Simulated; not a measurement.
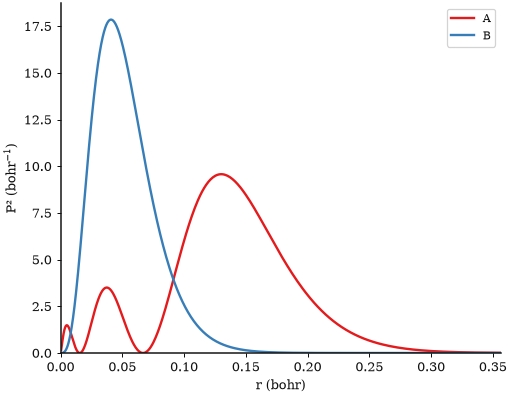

The U⁸⁰⁺ ion; electrons: [Ne] 3s2. Level of theory: scalar-relativistic Kohn-Sham, PBE, spin-polarised, spherical densities, point nucleus. Computed with the in-house radial solver.

The plot shows the radial probability densities P² of 3s and 2p.

Which curve belongs to which orbital?

Answer. A is 3s; B is 2p. 2p: outer maximum at 0.0409 bohr, ⟨r⟩ = 0.0525 bohr, 0 nodes, eigenvalue −25.64 keV; 3s: outer maximum at 0.130 bohr, ⟨r⟩ = 0.137 bohr, 2 nodes, eigenvalue −11.97 keV.

Time and hardware: the run behind this took 0.17 s of wall time on one thread (processor not recorded).
